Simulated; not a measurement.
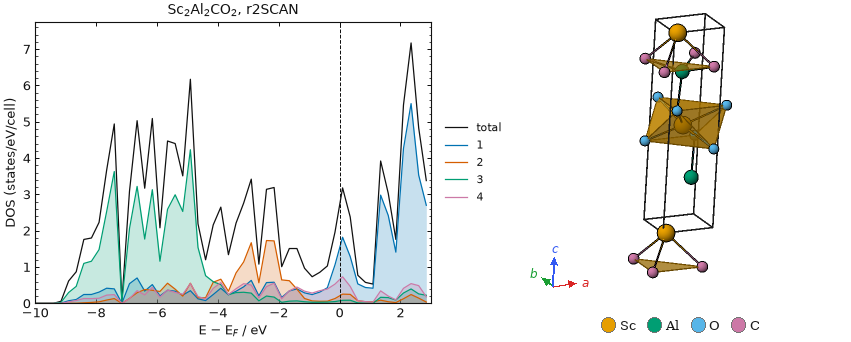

Density of states, beside the structure. Energies are counted from the Fermi level. The partial curves are projected on Löwdin-orthogonalised atomic shells.

System: Sc₂Al₂CO₂ (defect cell), 7 atoms in the cell.

Level of theory: DFT with r2SCAN, PAW plane waves, no spin polarisation, 6×6×2 k mesh, Fermi-Dirac smearing of 0.1 eV.

The numbered curves are projections. Which is which? The candidates: Al 3p, C 2p, O 2p, Sc 3d.

1 is Sc 3d; 2 is C 2p; 3 is O 2p; 4 is Al 3p.

Metal or insulator, and how many states lie at the Fermi level?

It is a metal. The density of states at the Fermi level isn't well fixed here: it changes fast, and within 0.3 eV it runs from 1.4 to 3.2 per eV and cell.

The atoms aren't at rest in this cell (largest force 4.8 eV/Å), so the relaxed material can differ.

The run behind this (7 atoms in its input) took 1.9 min of wall time on 2 threads (processor not recorded). The program was a development build.
